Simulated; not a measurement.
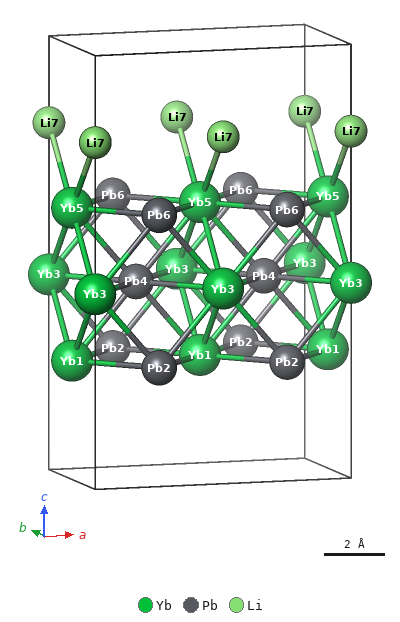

**Figure 1.** The input geometry (ball-and-stick view of the 2 × 1 repeat of the cell, with the vacuum cut short, seen slightly off an axis; atoms are numbered from 1 in the order of the input). An atom can appear more than once, as a periodic image.

**Single-point calculation of LiYb3Pb3**

- system: LiYb3Pb3 (slab, 7 atoms in the cell)
- method: DFT PBE, scalar-relativistic, plane waves, PAW, no spin polarisation

It belongs to a series of runs on one base structure; here: Li lifted by +0.70 A from its best place. Figures and captions count atoms from 1; the log counts them from 0 in places.

**Input**
```yaml
crystal:
  lattice:
    - [4.5298557043, 0.0, 0.0]
    - [0.0, 5.0891014397, 0.0]
    - [0.0, 0.0, 24.0891014397]
  atoms:
    - { symbol: Yb, position: [0.0, 0.5, 0.3528566651] }
    - { symbol: Pb, position: [0.5, 0.0, 0.3528566651] }
    - { symbol: Yb, position: [0.0, 0.0, 0.4607370092] }
    - { symbol: Pb, position: [0.5, 0.5, 0.4607361999] }
    - { symbol: Yb, position: [0.0, 0.5, 0.5688507863] }
    - { symbol: Pb, position: [0.5, 0.0, 0.5683826602] }
    - { symbol: Li, position: [0.0, 1.0, 0.6751229113] }
basis:
  ecutwfc: 420
kpoints:
  mp_grid: { grid: [7, 6, 1] }
hamiltonian:
  xc: pbe
scf:
  occupations: { method: gaussian, width: 0.1 }
output:
  forces: true
  eigenvalues: true
  write_density: true
  write_potential: true
  elf: true
  volumetric_format: npy
efield:
  axis: 3
  dipole_correction: true
  ramp_width: 0.04
```

Run on 4 threads of Arm Neoverse V1, 24 GiB of memory available, shared host.

Command:
```bash
dft run input.yaml --threads 4 --pin off --max-ram 10240MiB --backend cpu --events-out ev --progress --plain --runs-dir out
```

**What the program printed**
```
Engine: dft, aarch64-unknown-linux-gnu
Pseudopotentials: kind: paw
Pseudopotential: Yb, paw, valence charge 24, recommended cutoff 420 eV (normal), Yb.paw
Pseudopotential: Pb, paw, valence charge 14, recommended cutoff 420 eV (normal), Pb.paw
Pseudopotential: Li, paw, valence charge 3, recommended cutoff 420 eV (normal), Li.paw
Functional definition: PBE
  parameter kappa = 0.804
  parameter beta = 0.06672455060314922
  exchange = pbe_x(kappa = kappa, mu = beta*pi^2/3)
  correlation = pbe_c(beta = beta)
Crystal: 7 atoms, lattice volume = 555.324 Å³
Basis set: ecut = 420 eV, 10939 PW (Γ), exchange–correlation on 64×72×324 points (8 copies of the dense FFT grid, shifted against one another)
Bands: 71, of which v1, the nominal top of the filled ones, is band 59 counted from 1 (58 counted from 0)
Symmetry: 4 space group operations
Space group: Pmm2 (ITA 25), of the structure as read, at distance tolerance 8.2e-5 Å
k-points: 16 of 42
Non-local potential: Yb, projectors of the file, l = 0: 3, l = 1: 2, l = 2: 2, l = 3: 3
Non-local potential: Pb, projectors of the file, l = 0: 2, l = 1: 2, l = 2: 2, l = 3: 2
Non-local potential: Li, projectors of the file, l = 0: 3, l = 1: 2, l = 2: 1
PAW form: soft (Blöchl's): semilocal exchange-correlation on the pseudo side does not see the compensation charge
PAW one-centre angular grid: Yb, 590 points (default); XC on 64 Gauss nodes
PAW one-centre angular grid: Pb, 590 points (default); XC on 64 Gauss nodes
PAW one-centre angular grid: Li, 110 points (default); XC on 64 Gauss nodes
Initial density: superposition of atomic densities (neutral atoms: chi_scale 0, normalization atom), corrected by the library's trained network
Initial wavefunctions: pseudopotential atomic-orbital guess
Functional: x = pbe(κ = 0.804, μ = 0.2195149727645171), c = pbe(β = 0.06672455060314922)
SCF iter   1: F=—  HF=-77310.036694 eV  |F-HF|=—  |Δ(HF+E_count)|=         —  Δρ=4.66e-3  dr2=5.91e-1  ethr=1.77e-3  p=0.220 e·Å  D=7.18e-2 V/Å  ΔV_dip=-1.73 eV  dr2_dipole=2.86e-1  V_vac-E_F(+/−)=1.88/3.61 eV  ⟨swp⟩=9.6  Hψ=5339  notcnv=0
efield: sawtooth ramp at fractional position 0.9940 (placed from the atoms, in the widest stretch of the axis that holds none; the zero of the levels goes with the place), width 0.0400; the density the first Hamiltonian is built on has a dipole p = 0.220 e·Å; the dipole correction subtracts the counter field D = 7.18e-2 V/Å, which shifts the + side's vacuum level by -1.73 eV against the − side's; the planar-averaged density in the ramp window peaks in size at 7.2e-6 e/Å³
preconditioner: auto → LDOS  [metal: Δε(μ)=0.037 eV  Ē_g=11.201 eV  σ=0.100 eV  W_gap=0.21  n_scr=96 (ndim 8)  ℏωp=16.5 eV  f_vac=0.570  D(μ)=7.38/eV (n_scr^D=34)  β→1.0]
SCF iter   2: F=—  HF=-77310.020748 eV  |F-HF|=—  |Δ(HF+E_count)|=   1.59e-2  Δρ=1.62e-2  dr2=1.92e0  ethr=5.05e-4  p=0.155 e·Å  D=5.04e-2 V/Å  ΔV_dip=-1.21 eV  dr2_dipole=3.15e-1  V_vac-E_F(+/−)=2.12/3.33 eV  ⟨swp⟩=2.8  Hψ=1568  notcnv=0  defer=90  recentre
SCF iter   3: F=—  HF=-77310.002503 eV  |F-HF|=—  |Δ(HF+E_count)|=   1.82e-2  Δρ=4.19e-3  dr2=1.99e-1  ethr=5.05e-4  p=0.183 e·Å  D=5.97e-2 V/Å  ΔV_dip=-1.44 eV  dr2_dipole=5.67e-2  V_vac-E_F(+/−)=2.09/3.52 eV  ⟨swp⟩=2.1  Hψ=1504  notcnv=0  defer=90
SCF iter   4: F=—  HF=-77309.978731 eV  |F-HF|=—  |Δ(HF+E_count)|=   2.38e-2  Δρ=2.22e-3  dr2=3.31e-2  ethr=1.70e-4  p=0.138 e·Å  D=4.50e-2 V/Å  ΔV_dip=-1.08 eV  dr2_dipole=5.09e-5  V_vac-E_F(+/−)=2.30/3.38 eV  ⟨swp⟩=1.6  Hψ=1452  notcnv=0  defer=75
SCF iter   5: F=—  HF=-77309.977628 eV  |F-HF|=—  |Δ(HF+E_count)|=   1.10e-3  Δρ=1.57e-3  dr2=1.63e-2  ethr=2.83e-5  p=0.135 e·Å  D=4.39e-2 V/Å  ΔV_dip=-1.06 eV  dr2_dipole=1.96e-4  V_vac-E_F(+/−)=2.34/3.39 eV  ⟨swp⟩=2.0  Hψ=1634  notcnv=0  defer=75
SCF iter   6: F=—  HF=-77309.977235 eV  |F-HF|=—  |Δ(HF+E_count)|=   3.93e-4  Δρ=1.38e-3  dr2=1.67e-2  ethr=1.39e-5  p=0.129 e·Å  D=4.19e-2 V/Å  ΔV_dip=-1.01 eV  dr2_dipole=1.97e-3  V_vac-E_F(+/−)=2.37/3.38 eV  ⟨swp⟩=1.1  Hψ=1047  notcnv=0  defer=75
SCF iter   7: F=—  HF=-77309.976608 eV  |F-HF|=—  |Δ(HF+E_count)|=   6.27e-4  Δρ=6.60e-4  dr2=5.04e-3  ethr=1.39e-5  p=0.124 e·Å  D=4.04e-2 V/Å  ΔV_dip=-0.97 eV  dr2_dipole=9.07e-4  V_vac-E_F(+/−)=2.39/3.37 eV  ⟨swp⟩=1.0  Hψ=1045  notcnv=0  defer=75
SCF iter   8: F=—  HF=-77309.976607 eV  |F-HF|=—  |Δ(HF+E_count)|=   9.37e-7  Δρ=5.97e-4  dr2=3.35e-3  ethr=4.31e-6  p=0.124 e·Å  D=4.03e-2 V/Å  ΔV_dip=-0.97 eV  dr2_dipole=3.00e-4  V_vac-E_F(+/−)=2.40/3.37 eV  ⟨swp⟩=1.4  Hψ=1056  notcnv=0  defer=75
SCF iter   9: F=—  HF=-77309.976473 eV  |F-HF|=—  |Δ(HF+E_count)|=   1.33e-4  Δρ=1.49e-4  dr2=2.28e-4  ethr=2.86e-6  p=0.122 e·Å  D=3.96e-2 V/Å  ΔV_dip=-0.95 eV  dr2_dipole=1.83e-5  V_vac-E_F(+/−)=2.41/3.36 eV  ⟨swp⟩=1.1  Hψ=1047  notcnv=0  defer=75
SCF iter  10: F=—  HF=-77309.976482 eV  |F-HF|=—  |Δ(HF+E_count)|=   8.11e-6  Δρ=5.10e-5  dr2=2.56e-5  ethr=1.95e-7  p=0.121 e·Å  D=3.96e-2 V/Å  ΔV_dip=-0.95 eV  dr2_dipole=7.44e-7  V_vac-E_F(+/−)=2.41/3.37 eV  ⟨swp⟩=2.0  Hψ=1535  notcnv=0  defer=75
SCF iter  11: F=—  HF=-77309.976659 eV  |F-HF|=—  |Δ(HF+E_count)|=   1.77e-4  Δρ=8.23e-5  dr2=4.64e-5  ethr=2.19e-8  p=0.122 e·Å  D=3.96e-2 V/Å  ΔV_dip=-0.95 eV  dr2_dipole=8.36e-6  V_vac-E_F(+/−)=2.41/3.37 eV  ⟨swp⟩=2.0  Hψ=1576  notcnv=0  defer=76
SCF iter  12: F=—  HF=-77309.976659 eV  |F-HF|=—  |Δ(HF+E_count)|=   6.44e-7  Δρ=5.15e-5  dr2=2.16e-5  ethr=2.19e-8  p=0.121 e·Å  D=3.96e-2 V/Å  ΔV_dip=-0.95 eV  dr2_dipole=4.69e-6  V_vac-E_F(+/−)=2.41/3.37 eV  ⟨swp⟩=1.2  Hψ=1088  notcnv=0  defer=76
SCF iter  13: F=—  HF=-77309.976659 eV  |F-HF|=—  |Δ(HF+E_count)|=   5.22e-7  Δρ=1.33e-5  dr2=1.93e-6  ethr=1.85e-8  p=0.121 e·Å  D=3.96e-2 V/Å  ΔV_dip=-0.95 eV  dr2_dipole=7.48e-7  V_vac-E_F(+/−)=2.41/3.37 eV  ⟨swp⟩=1.0  Hψ=1045  notcnv=0  defer=76
SCF iter  14: F=—  HF=-77309.976659 eV  |F-HF|=—  |Δ(HF+E_count)|=   1.41e-7  Δρ=1.64e-5  dr2=2.13e-6  ethr=1.65e-9  p=0.121 e·Å  D=3.95e-2 V/Å  ΔV_dip=-0.95 eV  dr2_dipole=5.12e-7  V_vac-E_F(+/−)=2.42/3.37 eV  ⟨swp⟩=2.0  Hψ=1383  notcnv=0  defer=76
SCF iter  15: F=—  HF=-77309.976659 eV  |F-HF|=—  |Δ(HF+E_count)|=   2.41e-7  Δρ=5.88e-6  dr2=3.18e-7  ethr=1.65e-9  p=0.121 e·Å  D=3.94e-2 V/Å  ΔV_dip=-0.95 eV  dr2_dipole=2.89e-8  V_vac-E_F(+/−)=2.42/3.37 eV  ⟨swp⟩=2.0  Hψ=1349  notcnv=0  defer=76
SCF iter  16: F=-77309.976659 eV  HF=-77309.976659 eV  |F-HF|=8.59e-8  |Δ(HF+E_count)|=   3.03e-8  Δρ=3.52e-6  dr2=8.54e-8  ethr=8.55e-11  p=0.121 e·Å  D=3.94e-2 V/Å  ΔV_dip=-0.95 eV  dr2_dipole=3.77e-9  V_vac-E_F(+/−)=2.42/3.37 eV  ⟨swp⟩=18.9  Hψ=12224  notcnv=0
SCF 1 converged in 16 iterations: F = -77309.976659 eV  dr2 = 8.54e-8
  greatest PAW one-centre occupation: 1.000 electrons in one spin orbital (limit 2), on the Li atom at site 6 (counted from 0), in its partial waves of l = 0
```

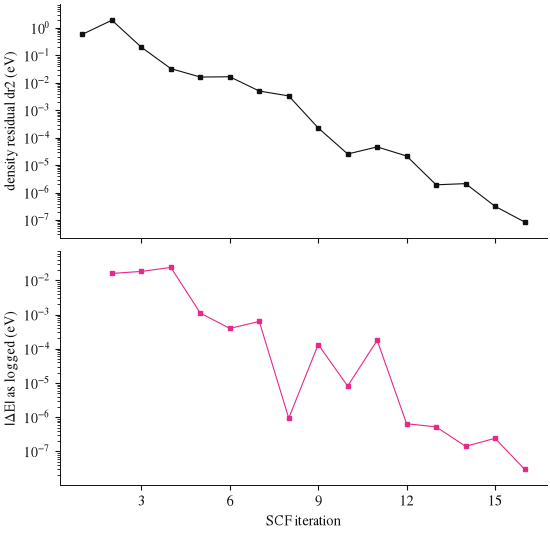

**Figure 2.** Convergence of the self-consistent field: density residual dr2 and size of the energy change against the SCF iteration. The residual comes down, with one marked jump up, by a factor of about 3, at step 2.

```
WARN: The output density's exchange-correlation potential varies sharply where the density is thin. Do not read a vacuum level from v_tot or v_xc, or from such a field of the output density. On a cell that repeats whose density bears no net charge and no dipole along the vacuum's axis use v_es (v_loc + v_h of the components); under efield.dipole_correction with no amplitude use v_es + v_field, which holds any external_charges[].barrier, or the levels of the report's work_function block, which leave it out; under a non-zero efield.amplitude the vacuum is tilted and has no level; on a cell that repeats and bears such a dipole with no correction it is tilted too, and efield.dipole_correction with no amplitude gives each side of its ramp a level where efield: is served; in a cell that repeats whose density bears a net charge (total_charge, or a fill off its count) it is curved and has none; of a slab under crystal.periodic whose density bears no net charge use v_es, which has a level on each side, short of where the two are joined; of another it falls or rises all the way out and has none; of a slab beside external_charges read slab_vacuum_level instead, which it has where they leave it neutral. The grid or the basis barely resolves most such structure, and the values can differ between equally converged runs; as a rule a tighter scf.convergence.dr2_threshold does not remove it. Where the density itself ripples (under the LDA too) a higher basis.ecutwfc lessens it. The files hold the spikes' plane waves up to the density's cutoff. Files: v_tot_of_output_density and the like, and their columns of v_z.tsv (output.write_potential); v_xc_of_output_density and the like, and their columns of v_comp_z.tsv (output.write_potential_components). Measured: with its Gaussian average of σ = 0.25 Å subtracted twice, the exchange-correlation potential is over 0.1 eV at 3155 of the grid points where the equally averaged density (valence and model cores) is under 1e-3 e/Å³, and 1.52 eV at the most among them, at an averaged density of 1.2e-7 e/Å³. The input density's (outcome.potential() and, of a run that writes arrays, v_tot and v_xc) is over 0.1 eV, so measured, at 5 points of its own thin density, 0.128 eV at the most. See output.write_potential in the manual, Limitations
SCF converged after 16 iterations
Free energy (F): -77309.976659 eV
Harris-Foulkes:  -77309.976659 eV  (|F-HF|=8.59e-8)
Internal energy: -77309.940789 eV  (E = F + TS)
E sigma→0 (E₀):  -77309.958724 eV
Entropy (-TS):   -0.035870 eV (-5.124 meV/atom)
Fermi energy:    2.157234 eV
Dipole field:    D = 0.039363 V/Å  (p = 0.120802 e·Å, saw-weighted, corrected)
Work function:   Φ+ = 2.4175 eV   Φ− = 3.3657 eV
Levels:          The Fermi level and band energies are counted from a zero that moves with the ramp; work functions are not
--- Per-component energies (eV) ---
  E_band       = -1165.101958
  E_kinetic    = 1948.028037
  E_local      = -119989.646474  (includes V_loc(G=0)·N_el)
  E_nonlocal   = 2674.202320
  E_hartree    = 57948.495698
  E_xc         = -1156.420575
  E_vxc        = -1013.415374  (∫ρ·V_xc dr)
  E_paw        = -53311.846692  (= ΣΔE_a)
  E_vpaw       = -686.645083  (= ΣTr[D̂ρ^β])
  E_aug_tail   = 0.000168  (compensation charges beyond the density's cutoff)
  E_efield     = 0.002378  (sawtooth field / dipole correction)
  E_vefield    = 5.300668  (∫n·V_field dr)
  E_ewald      = 34577.244352
  E_smearing   = -0.035870  (= −TS)
  E_closure    = 0.000000  (closes the sum)
  Σ components = -77309.976659   (vs F -77309.976659, Δ=0.00e0)
--- Forces (eV/Å), atoms counted from 1 ---
  atom   1  Yb    -0.00000000    -0.00000000     0.03773803
  atom   2  Pb    -0.00000000    -0.00000000     0.19080026
  atom   3  Yb     0.00000000     0.00000000    -0.02707555
  atom   4  Pb     0.00000000    -0.00000000    -0.18833663
  atom   5  Yb     0.00000000    -0.00000000    -0.01483310
  atom   6  Pb    -0.00000000    -0.00000000     0.51267852
  atom   7  Li     0.00000000     0.00000000    -0.51092687
  max |Σ_I F_I| component: 4.46e-5 eV/Å
--- Band table (eV; the first three rows and the last of 16) ---
  k-point 0: bands = ["-49.5488", "-49.5205", "-49.4008", "-46.3226", "-22.0502", "-22.0039", "-21.9480", "-21.9212", "-21.9035", "-21.8829", "-21.7834", "-21.7657", "-21.7485", "-14.5247", "-14.5183", "-14.4750", "-14.4630", "-14.4353", "-14.2300", "-14.2123", "-14.2051", "-14.2027", "-14.2012", "-14.1939", "-14.1819", "-14.1731", "-14.1602", "-14.1589", "-7.4313", "-6.2945", "-5.3245", "0.2094", "0.7335", "0.8171", "1.4346", "1.5274", "1.6457", "1.7125", "1.7295", "1.7832", "1.7859", "1.7895", "1.7933", "1.8085", "1.8087", "1.8244", "1.8249", "1.8266", "1.8312", "1.8400", "1.8441", "1.8539", "1.8603", "1.8893", "1.9262", "1.9322", "2.1816", "2.2917", "2.3452", "2.6052", "2.7589", "3.4241", "3.5618", "3.7374", "3.8934", "3.8962", "3.9919", "4.6016", "4.6913", "4.8326", "5.1512"]
  k-point 1: bands = ["-49.5487", "-49.5205", "-49.4009", "-46.3226", "-22.0517", "-22.0095", "-21.9419", "-21.9213", "-21.9122", "-21.8830", "-21.7865", "-21.7668", "-21.7421", "-14.5203", "-14.5137", "-14.4721", "-14.4629", "-14.4359", "-14.2288", "-14.2095", "-14.2051", "-14.2018", "-14.1997", "-14.1910", "-14.1825", "-14.1731", "-14.1670", "-14.1549", "-7.2790", "-6.1929", "-5.3911", "-0.4001", "-0.0243", "0.7381", "1.5003", "1.5249", "1.6558", "1.7172", "1.7379", "1.7759", "1.7914", "1.7985", "1.8034", "1.8145", "1.8172", "1.8205", "1.8222", "1.8245", "1.8342", "1.8396", "1.8413", "1.8528", "1.8601", "1.8653", "1.8686", "2.0326", "2.1108", "2.1968", "2.5383", "2.5727", "2.8607", "3.2856", "3.4809", "3.4887", "3.6802", "3.9577", "4.7716", "4.8910", "4.9487", "5.1071", "5.1575"]
  k-point 2: bands = ["-49.5487", "-49.5204", "-49.4009", "-46.3226", "-22.0580", "-22.0104", "-21.9491", "-21.9217", "-21.9153", "-21.8833", "-21.7923", "-21.7688", "-21.7314", "-14.5116", "-14.5039", "-14.4661", "-14.4625", "-14.4370", "-14.2265", "-14.2053", "-14.2038", "-14.2017", "-14.1987", "-14.1854", "-14.1836", "-14.1729", "-14.1728", "-14.1515", "-6.8554", "-5.9645", "-5.6735", "-1.0627", "-0.9891", "0.5809", "0.9790", "1.5250", "1.7305", "1.7412", "1.7702", "1.7856", "1.7959", "1.8043", "1.8063", "1.8090", "1.8155", "1.8184", "1.8230", "1.8295", "1.8315", "1.8356", "1.8366", "1.8511", "1.8559", "1.8587", "1.8699", "1.8732", "2.0425", "2.1679", "2.3138", "2.6524", "2.8645", "3.0608", "3.3721", "3.5991", "4.2037", "4.3437", "4.4933", "5.1037", "5.2020", "5.3214", "5.6145"]
  k-point 15: bands = ["-49.5484", "-49.5202", "-49.4007", "-46.3226", "-22.0583", "-22.0050", "-21.9543", "-21.9409", "-21.9072", "-21.9023", "-21.7910", "-21.7904", "-21.7252", "-14.5093", "-14.4991", "-14.4831", "-14.4694", "-14.4156", "-14.2278", "-14.2186", "-14.2110", "-14.2054", "-14.2004", "-14.1999", "-14.1811", "-14.1783", "-14.1523", "-14.1281", "-6.1346", "-5.8092", "-5.6917", "-0.2764", "-0.1504", "-0.1398", "0.2752", "0.6801", "1.4207", "1.6065", "1.7709", "1.7729", "1.7856", "1.7910", "1.7971", "1.8016", "1.8067", "1.8128", "1.8251", "1.8257", "1.8303", "1.8328", "1.8377", "1.8500", "1.8501", "1.8511", "1.8706", "1.8742", "1.8841", "1.9172", "2.1048", "2.1349", "2.7527", "2.9365", "3.3068", "3.8450", "4.0809", "4.5325", "4.7580", "5.0905", "5.3317", "5.5694", "5.7057"]
```

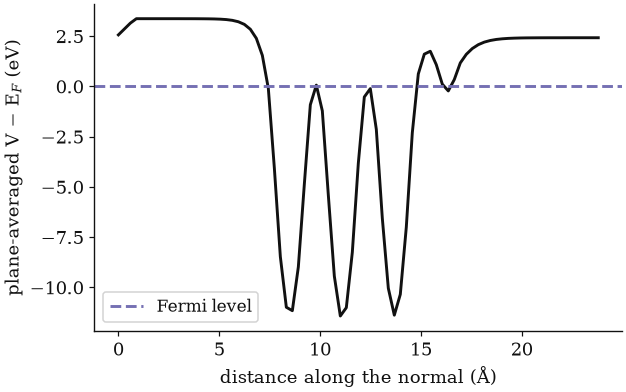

**Figure 3.** Plane average of the electrostatic potential energy of an electron across the cell, from the Fermi level. The vacuum level lies 2.42 eV above the Fermi level on the upper side and 3.37 eV on the lower.

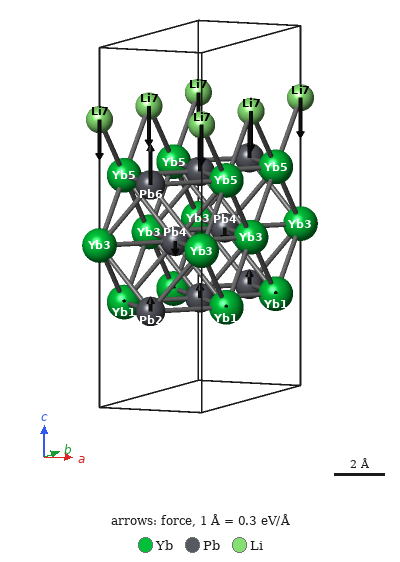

**Figure 4.** Forces on the atoms as black arrows (ball-and-stick view of the 1 × 2 repeat of the cell, with the vacuum cut short, seen slightly off an axis; atoms are numbered from 1 in the order of the input); the smallest are left out. The largest act on Pb6 (0.51 eV/Å); Li7 (0.51 eV/Å); Pb2, Pb4 (0.19 eV/Å). The geometry is not a stationary point of this energy.

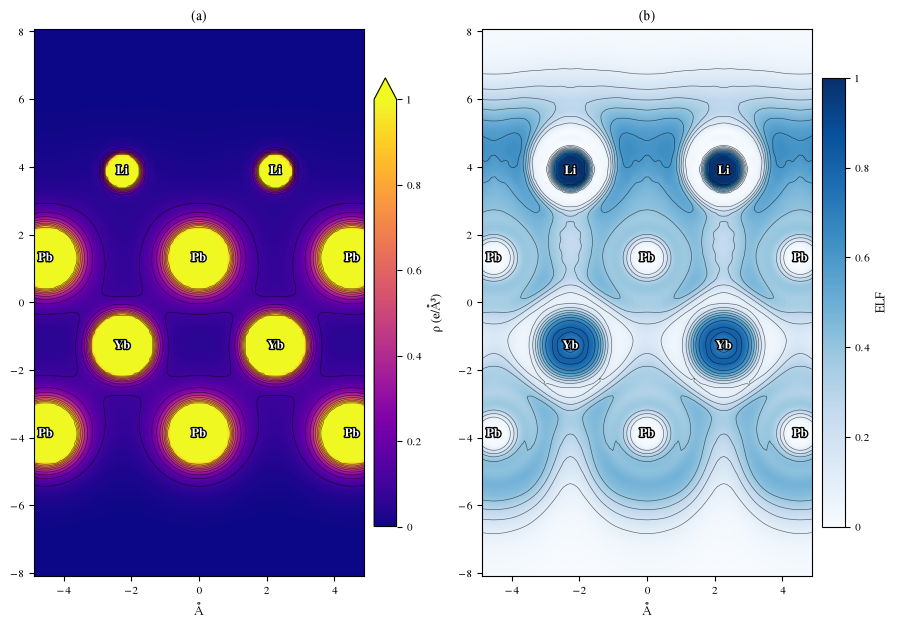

**Figure 5.** (a) valence charge density (pseudo); (b) ELF on the (010) plane of the calculation cell, a cut from vacuum to vacuum. Yb–Pb (3.45 Å): the density is about 0.13 e/Å³ at the midpoint; the ELF is about 0.30 at the midpoint and 0.10 at its lowest between the atoms (a largely ionic contact). The density dies away to nearly zero in the vacuum. The strong features right at Yb and Li lie inside the PAW spheres (semicore, d or f shells) and say nothing about bonding. The fields are those of the smooth PAW valence density.

**Key numbers**

```csv
quantity,value
outcome,converged
electrons treated,117
free energy,−77309.9767 eV
"work function, top face",2.42 eV
"work function, bottom face",3.37 eV
Fermi energy,2.157 eV
gap on the k-point mesh,none (metallic)
work function (upper face),2.42 eV
largest force (length of the vector),0.513 eV/Å
wall time,34 s (CPU time 2.2 min)
peak memory,1.4 GiB
```

**Notes**

Warnings of the run: the exchange-correlation potential is rough where the density is thin. Spin–orbit coupling is left out, which matters for Pb.
